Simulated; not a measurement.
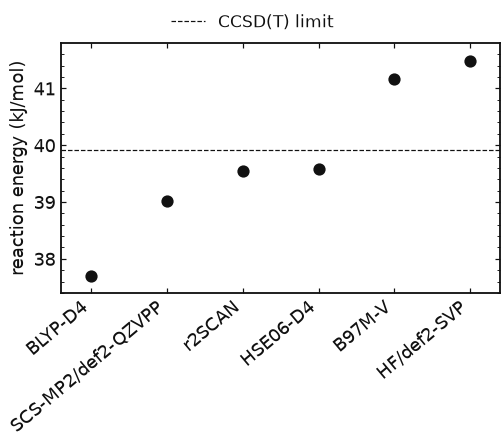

Electronic reaction energy of C₂H₈BFSi (B[SiH](C)CF) + CHF₃S (FC(F)(F)S) → C₂H₃F₃S (CSC(F)(F)F) + CH₆BFSi (B[SiH2]CF) (SMILES in brackets) at several levels (functionals in def2-TZVPP unless a basis is named), isolated molecules at PBE0-D4 triple-zeta geometries, minima by their frequencies, no zero-point or thermal terms. The line is frozen-core CCSD(T) at the basis limit (MP2 extrapolated from triple and quadruple zeta, plus CCSD(T) less MP2 in a smaller set). No dispersion term is added to r2SCAN. The distance of SCS-MP2/def2-QZVPP and HF/def2-SVP to the limit includes basis error.

Q: Which level comes closest to the line (CCSD(T) limit), and which misses most?

A: Closest HSE06-D4 (39.6 kJ/mol) and r2SCAN (39.5 kJ/mol), against 39.9 kJ/mol; farthest BLYP-D4 (37.7 kJ/mol).

Q: What range do the values span, the line included?

A: From 37.7 kJ/mol (BLYP-D4) to 41.5 kJ/mol (HF/def2-SVP).

Known limits of this run: one conformer of each flexible molecule.
